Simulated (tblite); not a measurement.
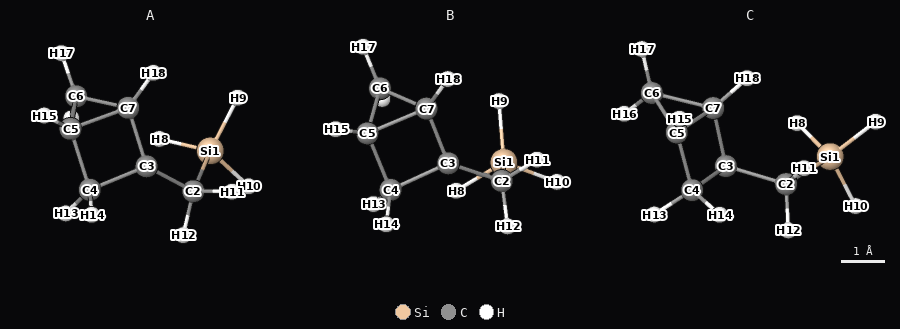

3 geometries from one relaxation of C6H11Si (multiplicity 2), in shuffled order. A ball-and-stick model, seen at a tilt.

All numbers below come from tblite, GFN2-xTB geometry optimisation, gas phase. 

Q: Order the frames from highest to lowest energy.

A: C, A, B. They are steps 0, 73, 153, at +20.4 kcal/mol, +2.50 kcal/mol relative to the last. The atom that moves furthest after the best rigid fit is H9 (2.06 Å). Largest moves by element: H 2.06 Å, C 1.10 Å, Si 0.66 Å. Some distances before and after: Si1–C2 1.866 → 1.935 Å, C3–C7 1.513 → 1.468 Å, C4–C5 1.488 → 1.532 Å, C2–H11 1.131 → 1.091 Å. Bond angles that change, for instance: C2–C3–C4 111.5° → 132.2°, C2–C3–C7 115.8° → 133.0°, C5–C7–H18 121.0° → 131.1°. Groups turn about Si1–C2 by about 55°. Over 153 geometry steps the energy falls by 20.4 kcal/mol.

Time and hardware: the GFN2-xTB geometry optimisation behind this (18 atoms in its input) took 1.1 s on one thread of Arm Neoverse V1, with a peak memory of 0.18 GiB. The host was shared, so the time is rough.
